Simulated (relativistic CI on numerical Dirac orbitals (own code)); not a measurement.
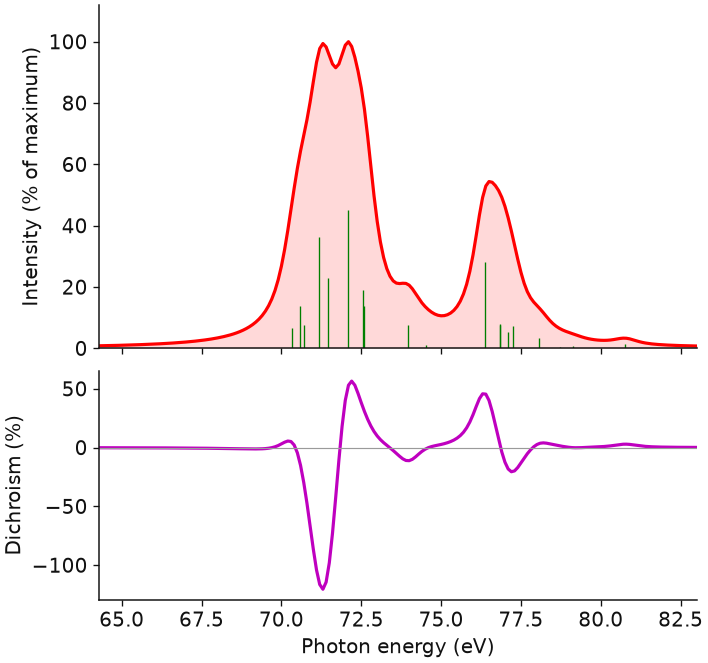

M₂,₃ X-ray absorption of Ni III (Ni²⁺), [Ar] 3d⁸, in a field of Oh symmetry with 10Dq = 31,850 cm⁻¹. Sticks are the strongest transitions, on a scale of their own. Multiplet model: relativistic Dirac–Coulomb–Breit theory, one configuration a step, Slater integrals scaled by 0.8, 300 K, Voigt broadening (Lorentzian 0.8 eV, Gaussian 0.3 eV full widths), computed with a radial Dirac CI code. Dichroism is for the ground state at zero temperature, magnetised by an exchange field of 10 meV on Sz.

Question: What does the spectrum show?

Answer: The main maxima lie at 71.3 eV (99), 72.1 eV (100) and 76.5 eV (54), heights in % of the largest; the centroid is at 73.1 eV. The ground state has S = 1.00. The circular dichroism (Δm = −1 less Δm = +1) is largest at 71.3 eV, −121 % of the isotropic maximum. The magnetised ground state has ⟨Lz⟩ = −0.08 and ⟨Sz⟩ = −1.00.

Known limits: free-ion energies, so absolute edge positions are off by a few eV from solids; core and valence shell share one n, so the strongest features autoionise and are far broader and can lie several eV off in experiment.
